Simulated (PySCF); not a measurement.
CH$_{6}$GaN: geometry relaxation (part 1 of 2)

System: CH$_{6}$GaN.
Method: LC-wPBE/LANL2DZ, RKS, core potentials lanl2dz (PySCF 2.14.0).

The atoms were displaced at random from an optimised geometry.

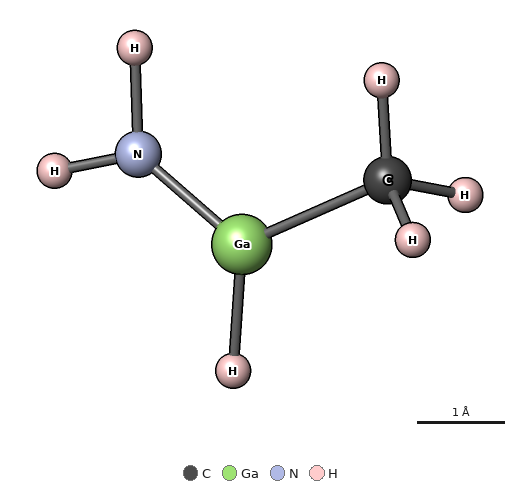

*The structure as given in the input (ball-and-stick view, seen at a tilt). Sticks mark near contacts.*

## Input (job.py)
```python
# [CH3][GaH][NH2]
from pyscf import gto, dft
from pyscf.geomopt.geometric_solver import kernel as optimise

mol = gto.Mole()
mol.atom = '''
C   -0.249669   0.907368  -1.068143
Ga   0.601211  -0.570111  -0.002860
N    0.024530  -0.865190   1.485147
H   -0.758414   0.463443  -2.015043
H    0.591803   1.515523  -1.545551
H   -1.031766   1.566806  -0.455406
H    1.624467  -1.522602  -0.621293
H    0.347568  -1.579827   2.208246
H   -0.877200  -0.269862   2.095674
'''
mol.charge = 0
mol.max_memory = 1860
mol.verbose = 3
mol.ecp = {'Ga': 'lanl2dz'}
mol.basis = 'lanl2dz'
mol.build()

myscf = dft.RKS(mol)
myscf.xc = 'lc_wpbe'
converged, mol_eq = optimise(myscf, maxsteps=100)
print('converged:', converged)
print(mol_eq.tostring())

myscf.reset(mol_eq)
mol = mol_eq
myscf.kernel()
e_tot = myscf.e_tot
print(f'total energy: {e_tot:.8f} hartree')
```

Machine: 1 thread of Intel Xeon @ 2.50GHz (Skylake/Cascade Lake), 189 GiB of memory available, shared host.

Launched with:
```bash
OMP_NUM_THREADS=1 python job.py
```

## The program's output
```
#|     Arguments passed to driver run_optimizer():      |#
customengine              <pyscf.geomopt.geometric_solver.PySCFEngine object>
maxiter                   100
----------------------------------------------------------
Custom engine selected.
Bonds will be generated from interatomic distances less than 1.20 times sum of covalent radii
Creating artificial bond to isolated atom: 9-3
27 internal coordinates being used (instead of 27 Cartesians)
Internal coordinate system (atoms numbered from 1):
Distance 1-2
Distance 1-4
Distance 1-5
Distance 1-6
Distance 2-3
Distance 2-7
Distance 3-8
Distance 3-9
Angle 2-1-4
Angle 2-1-5
Angle 2-1-6
Angle 4-1-5
Angle 4-1-6
Angle 5-1-6
Angle 1-2-7
Angle 3-2-7
Angle 2-3-9
Angle 8-3-9
Out-of-Plane 2-1-3-7
Out-of-Plane 3-2-8-9
Dihedral 4-1-2-3
Dihedral 4-1-2-7
Dihedral 5-1-2-3
Dihedral 5-1-2-7
Dihedral 6-1-2-3
Dihedral 6-1-2-7
Dihedral 1-2-3-8
Dihedral 1-2-3-9
Dihedral 7-2-3-8
Dihedral 7-2-3-9
Translation-X 1-9
Translation-Y 1-9
Translation-Z 1-9
Rotation-A 1-9
Rotation-B 1-9
Rotation-C 1-9
<class 'geometric.internal.Distance'> : 8
<class 'geometric.internal.Angle'> : 10
<class 'geometric.internal.OutOfPlane'> : 2
<class 'geometric.internal.Dihedral'> : 10
<class 'geometric.internal.TranslationX'> : 1
<class 'geometric.internal.TranslationY'> : 1
<class 'geometric.internal.TranslationZ'> : 1
<class 'geometric.internal.RotationA'> : 1
<class 'geometric.internal.RotationB'> : 1
<class 'geometric.internal.RotationC'> : 1
> ===== Optimization Info: ====
> Job type: Energy minimization
> Maximum number of optimization cycles: 100
> Initial / maximum trust radius (Angstrom): 0.100 / 0.300
> Convergence Criteria:
> Will converge when all 5 criteria are reached:
>  |Delta-E| < 1.00e-06
>  RMS-Grad  < 3.00e-04
>  Max-Grad  < 4.50e-04
>  RMS-Disp  < 1.20e-03
>  Max-Disp  < 1.80e-03
> === End Optimization Info ===

Geometry optimization cycle 1
Cartesian coordinates (Angstrom)
 Atom        New coordinates             dX        dY        dZ
   C  -0.249669   0.907368  -1.068143    0.000000  0.000000  0.000000
  Ga   0.601211  -0.570111  -0.002860    0.000000  0.000000  0.000000
   N   0.024530  -0.865190   1.485147    0.000000  0.000000  0.000000
   H  -0.758414   0.463443  -2.015043    0.000000  0.000000  0.000000
   H   0.591803   1.515523  -1.545551    0.000000  0.000000  0.000000
   H  -1.031766   1.566806  -0.455406    0.000000  0.000000  0.000000
   H   1.624467  -1.522602  -0.621293    0.000000  0.000000  0.000000
   H   0.347568  -1.579827   2.208246    0.000000  0.000000  0.000000
   H  -0.877200  -0.269862   2.095674    0.000000  0.000000  0.000000

WARN: Mole.unit (angstrom) is changed to Bohr

converged SCF energy = -98.4344989728307
--------------- RKS_Scanner gradients ---------------
         x                y                z
0 C     0.0143134351    -0.0118000401     0.0175335298
1 Ga    -0.0148558708    -0.0390763272     0.1103706680
2 N     0.1047697501     0.0017822768    -0.2019012004
3 H    -0.0085229476    -0.0119697805    -0.0328959344
4 H     0.0219042766     0.0041593747    -0.0173704492
5 H    -0.0366647647     0.0260072585     0.0296322194
6 H    -0.0135989919     0.0085749778     0.0050318231
7 H     0.0094639623    -0.0240734183     0.0311082047
8 H    -0.0767677190     0.0463652542     0.0584779306
----------------------------------------------
cycle 1: E = -98.4344989728  dE = -98.4345  norm(grad) = 0.291039
Step    0 : Gradient = 9.701e-02/2.275e-01 (rms/max) Energy = -98.4344989728
Hessian Eigenvalues: 2.30000e-02 2.30000e-02 2.30000e-02 ... 2.93660e-01 3.76449e-01 4.70319e-01

Geometry optimization cycle 2
Cartesian coordinates (Angstrom)
 Atom        New coordinates             dX        dY        dZ
   C  -0.251666   0.927298  -1.106791   -0.001997  0.019930 -0.038648
  Ga   0.537362  -0.522978  -0.000272   -0.063849  0.047133  0.002588
   N  -0.036233  -0.870242   1.602372   -0.060763 -0.005052  0.117225
   H  -0.744562   0.488138  -2.001548    0.013852  0.024695  0.013495
   H   0.561918   1.533744  -1.549827   -0.029885  0.018221 -0.004276
   H  -0.981475   1.564676  -0.567347    0.050291 -0.002130 -0.111941
   H   1.595963  -1.494681  -0.618622   -0.028504  0.027921  0.002671
   H   0.307313  -1.568442   2.263486   -0.040255  0.011385  0.055240
   H  -0.717511  -0.410914   2.059775    0.159689 -0.141052 -0.035899
converged SCF energy = -98.4867541038422
--------------- RKS_Scanner gradients ---------------
         x                y                z
0 C    -0.0002542360     0.0016418833     0.0065229124
1 Ga    -0.0011103707    -0.0080840408     0.0319646443
2 N    -0.0487344468     0.0503968809    -0.0067343371
3 H     0.0003064009    -0.0011446620    -0.0101525141
4 H     0.0052317688    -0.0013285356    -0.0079037035
5 H    -0.0084562691     0.0041307807     0.0063751484
6 H    -0.0059590709     0.0026133824     0.0006459869
7 H    -0.0057821347     0.0008068112     0.0133766682
8 H     0.0647656439    -0.0490317031    -0.0341112399
----------------------------------------------
cycle 2: E = -98.4867541038  dE = -0.0522551  norm(grad) = 0.120155
Step    1 : Displace = 1.033e-01/2.164e-01 (rms/max) Trust = 1.000e-01 (=) Grad = 4.005e-02/8.810e-02 (rms/max) E (change) = -98.4867541038 (-5.226e-02) Quality = 0.711
Hessian Eigenvalues: 2.29980e-02 2.30000e-02 2.30000e-02 ... 3.18959e-01 3.73287e-01 4.11082e-01

Geometry optimization cycle 3
Cartesian coordinates (Angstrom)
 Atom        New coordinates             dX        dY        dZ
   C  -0.238910   0.909626  -1.122148    0.012756 -0.017672 -0.015357
  Ga   0.513673  -0.535076  -0.036784   -0.023689 -0.012097 -0.036512
   N  -0.071607  -0.857404   1.647850   -0.035375  0.012837  0.045479
   H  -0.743461   0.488496  -1.973472    0.001101  0.000358  0.028076
   H   0.545427   1.544025  -1.513604   -0.016491  0.010282  0.036223
   H  -0.924829   1.516340  -0.605712    0.056646 -0.048336 -0.038366
   H   1.638249  -1.506136  -0.626360    0.042285 -0.011455 -0.007738
   H   0.401975  -1.596673   2.113613    0.094662 -0.028231 -0.149874
   H  -0.851124  -0.315767   2.199394   -0.133613  0.095147  0.139619
converged SCF energy = -98.4870051303906
--------------- RKS_Scanner gradients ---------------
         x                y                z
0 C    -0.0195474339     0.0162555225     0.0035701048
1 Ga     0.0041574710    -0.0027580691    -0.0003866440
2 N     0.0403954967    -0.0429758878    -0.0041935162
3 H     0.0072958114     0.0062815971     0.0122722297
4 H    -0.0079306065    -0.0053880486     0.0029503382
5 H     0.0209895312    -0.0180184383    -0.0177244711
6 H     0.0019981772    -0.0010051489    -0.0043030072
7 H    -0.0000424224     0.0126376085    -0.0212513167
8 H    -0.0473199786     0.0349462602     0.0290550214
----------------------------------------------
cycle 3: E = -98.4870051304  dE = -0.000251027  norm(grad) = 0.10268
Step    2 : Displace = 1.034e-01/2.137e-01 (rms/max) Trust = 1.000e-01 (=) Grad = 3.423e-02/6.561e-02 (rms/max) E (change) = -98.4870051304 (-2.510e-04) Quality = 0.012
Hessian Eigenvalues: 2.29195e-02 2.30000e-02 2.30018e-02 ... 3.60375e-01 3.79645e-01 5.03465e-01

Geometry optimization cycle 4
Cartesian coordinates (Angstrom)
 Atom        New coordinates             dX        dY        dZ
   C  -0.241894   0.911449  -1.121665   -0.002984  0.001823  0.000484
  Ga   0.520296  -0.537927  -0.044471    0.006622 -0.002851 -0.007687
   N  -0.049773  -0.867874   1.630476    0.021834 -0.010469 -0.017375
   H  -0.757801   0.486567  -1.987085   -0.014340 -0.001929 -0.013613
   H   0.550885   1.553468  -1.515157    0.005458  0.009443 -0.001553
   H  -0.949955   1.533250  -0.575034   -0.025126  0.016910  0.030678
   H   1.640882  -1.507876  -0.625021    0.002633 -0.001740  0.001340
   H   0.356088  -1.598884   2.200205   -0.045887 -0.002210  0.086592
   H  -0.799163  -0.324357   2.120772    0.051962 -0.008590 -0.078623
converged SCF energy = -98.4958290286514
--------------- RKS_Scanner gradients ---------------
         x                y                z
0 C    -0.0013122635     0.0017622181     0.0000895204
1 Ga    -0.0003475742     0.0011819590     0.0014307511
2 N     0.0182576309    -0.0165115318    -0.0092712377
3 H     0.0017242310     0.0005743530     0.0018411830
4 H    -0.0014002049    -0.0013955901     0.0001018157
5 H     0.0018667205    -0.0015953995    -0.0019746944
6 H     0.0007557222    -0.0007250498    -0.0021787841
7 H     0.0023235841     0.0001101705    -0.0026554529
8 H    -0.0218660937     0.0165775224     0.0126045319
----------------------------------------------
cycle 4: E = -98.4958290287  dE = -0.0088239  norm(grad) = 0.0406324
Step    3 : Displace = 4.940e-02/9.849e-02 (rms/max) Trust = 5.000e-02 (-) Grad = 1.354e-02/3.020e-02 (rms/max) E (change) = -98.4958290287 (-8.824e-03) Quality = 1.072
Hessian Eigenvalues: 2.29167e-02 2.30000e-02 2.30027e-02 ... 3.33287e-01 3.72688e-01 4.34509e-01

Geometry optimization cycle 5
Cartesian coordinates (Angstrom)
 Atom        New coordinates             dX        dY        dZ
   C  -0.246453   0.901960  -1.105443   -0.004559 -0.009489  0.016221
  Ga   0.542892  -0.559395  -0.058191    0.022596 -0.021469 -0.013720
   N  -0.060751  -0.836759   1.607379   -0.010978  0.031114 -0.023097
   H  -0.777534   0.491934  -1.974824   -0.019733  0.005367  0.012261
   H   0.539658   1.561206  -1.494522   -0.011227  0.007738  0.020634
   H  -0.951219   1.508421  -0.532657   -0.001265 -0.024829  0.042377
   H   1.664720  -1.535575  -0.603696    0.023838 -0.027699  0.021325
   H   0.323438  -1.570970   2.188473   -0.032650  0.027913 -0.011732
   H  -0.765324  -0.311075   2.057858    0.033839  0.013282 -0.062913
converged SCF energy = -98.4963896646568
--------------- RKS_Scanner gradients ---------------
         x                y                z
0 C    -0.0024051271     0.0014350951     0.0038573949
1 Ga     0.0026813982    -0.0029722474     0.0021567186
2 N    -0.0204140271     0.0155709996     0.0103755435
3 H    -0.0001096436    -0.0009501440    -0.0004486416
4 H     0.0008856200    -0.0001393629    -0.0000404923
5 H     0.0005632758    -0.0001281748    -0.0015817072
6 H    -0.0000450617    -0.0000390285    -0.0011044263
7 H     0.0018273621    -0.0001167697    -0.0021588098
8 H     0.0170182171    -0.0127067573    -0.0110425597
----------------------------------------------
cycle 5: E = -98.4963896647  dE = -0.000560636  norm(grad) = 0.0373798
Step    4 : Displace = 4.190e-02/7.276e-02 (rms/max) Trust = 7.071e-02 (+) Grad = 1.246e-02/2.769e-02 (rms/max) E (change) = -98.4963896647 (-5.606e-04) Quality = 0.302
Hessian Eigenvalues: 2.26721e-02 2.30000e-02 2.30039e-02 ... 3.70491e-01 4.15255e-01 4.85248e-01

Geometry optimization cycle 6
Cartesian coordinates (Angstrom)
 Atom        New coordinates             dX        dY        dZ
   C  -0.246199   0.907731  -1.121257    0.000253  0.005770 -0.015814
  Ga   0.530811  -0.550992  -0.060250   -0.012081  0.008403 -0.002059
   N  -0.037705  -0.862573   1.616224    0.023046 -0.025814  0.008846
   H  -0.776720   0.501492  -1.990019    0.000814  0.009558 -0.015196
   H   0.539578   1.566909  -1.507001   -0.000080  0.005704 -0.012479
   H  -0.949510   1.514041  -0.548932    0.001709  0.005620 -0.016275
   H   1.658054  -1.520053  -0.606775   -0.006666  0.015522 -0.003079
   H   0.310988  -1.586777   2.228995   -0.012451 -0.015807  0.040522
   H  -0.760091  -0.317234   2.072863    0.005233 -0.006159  0.015005
converged SCF energy = -98.4970614828473
--------------- RKS_Scanner gradients ---------------
         x                y                z
0 C    -0.0013040045     0.0014648691     0.0006100305
1 Ga    -0.0009281695     0.0010794560     0.0004160916
2 N     0.0032434561    -0.0031600602    -0.0015012348
3 H     0.0002985411     0.0000556289     0.0003352018
4 H    -0.0002325878    -0.0000372053    -0.0000992303
5 H     0.0015421491    -0.0012342540    -0.0015175142
6 H    -0.0002228975     0.0000829507    -0.0002431366
7 H    -0.0021530006     0.0020727153     0.0010884788
8 H    -0.0002369518    -0.0003523041     0.0009051094
----------------------------------------------
cycle 6: E = -98.4970614828  dE = -0.000671818  norm(grad) = 0.00684718
Step    5 : Displace = 2.409e-02/4.550e-02 (rms/max) Trust = 7.071e-02 (=) Grad = 2.282e-03/4.771e-03 (rms/max) E (change) = -98.4970614828 (-6.718e-04) Quality = 0.726
Hessian Eigenvalues: 2.25488e-02 2.30000e-02 2.30042e-02 ... 3.72020e-01 4.02744e-01 4.64532e-01

Geometry optimization cycle 7
Cartesian coordinates (Angstrom)
 Atom        New coordinates             dX        dY        dZ
   C  -0.245392   0.903941  -1.118845    0.000808 -0.003790  0.002412
  Ga   0.533685  -0.554911  -0.061658    0.002874 -0.003919 -0.001409
   N  -0.046535  -0.849664   1.613699   -0.008830  0.012910 -0.002525
   H  -0.777886   0.500480  -1.989131   -0.001166 -0.001012  0.000889
   H   0.540045   1.565133  -1.503045    0.000467 -0.001776  0.003957
   H  -0.951731   1.510205  -0.538055   -0.002221 -0.003837  0.010878
   H   1.663512  -1.527613  -0.597456    0.005458 -0.007560  0.009319
   H   0.322108  -1.587439   2.202607    0.011121 -0.000661 -0.026388
   H  -0.769103  -0.305093   2.076006   -0.009012  0.012141  0.003143
converged SCF energy = -98.4971459687787
--------------- RKS_Scanner gradients ---------------
         x                y                z
0 C     0.0009793421    -0.0006207784    -0.0001267564
1 Ga     0.0004018469    -0.0005795333     0.0004837352
2 N     0.0011918609    -0.0008150457    -0.0012759398
3 H     0.0000622460    -0.0004264877    -0.0002691471
4 H     0.0001954570    -0.0001602401    -0.0000800330
5 H    -0.0012890329     0.0012145369     0.0008141428
6 H     0.0000143512     0.0000648912    -0.0004723789
7 H     0.0010945011    -0.0009124777    -0.0002378196
8 H    -0.0026448073     0.0021956663     0.0011669626
----------------------------------------------
cycle 7: E = -98.4971459688  dE = -8.44859e-05  norm(grad) = 0.00504234
Step    6 : Displace = 1.370e-02/2.908e-02 (rms/max) Trust = 7.071e-02 (=) Grad = 1.681e-03/3.630e-03 (rms/max) E (change) = -98.4971459688 (-8.449e-05) Quality = 0.588
Hessian Eigenvalues: 2.22802e-02 2.30000e-02 2.30029e-02 ... 3.77100e-01 4.22506e-01 4.63095e-01

Geometry optimization cycle 8
Cartesian coordinates (Angstrom)
 Atom        New coordinates             dX        dY        dZ
   C  -0.245948   0.904008  -1.120031   -0.000556  0.000067 -0.001186
  Ga   0.534051  -0.555221  -0.063608    0.000367 -0.000309 -0.001949
   N  -0.044875  -0.849548   1.612452    0.001660  0.000116 -0.001248
   H  -0.780584   0.504263  -1.990133   -0.002698  0.003782 -0.001002
   H   0.537793   1.567853  -1.502868   -0.002252  0.002721  0.000177
   H  -0.949677   1.506037  -0.536668    0.002054 -0.004168  0.001386
   H   1.665043  -1.528858  -0.593900    0.001531 -0.001244  0.003556
   H   0.316203  -1.585450   2.206952   -0.005905  0.001989  0.004345
   H  -0.763754  -0.304984   2.071805    0.005349  0.000110 -0.004202
converged SCF energy = -98.4971831327267
--------------- RKS_Scanner gradients ---------------
         x                y                z
0 C    -0.0000681580     0.0001292349     0.0003134457
1 Ga     0.0000993436    -0.0002046795     0.0002801553
2 N    -0.0003994616     0.0003176401     0.0000696079
3 H     0.0000423608    -0.0001745846    -0.0000722813
4 H     0.0000865480    -0.0000466660    -0.0000387359
5 H    -0.0000696730     0.0001296245    -0.0001175415
6 H    -0.0000397840     0.0000790637    -0.0002359555
7 H     0.0001503081    -0.0001176544     0.0000414440
8 H     0.0002046306    -0.0001509721    -0.0002372172
```

The PySCF run behind this (9 atoms in its input) took 2.9 min of wall time on one thread of Intel Xeon at 2.5 GHz (Skylake/Cascade Lake). The machine was shared with other jobs, which can slow a run.
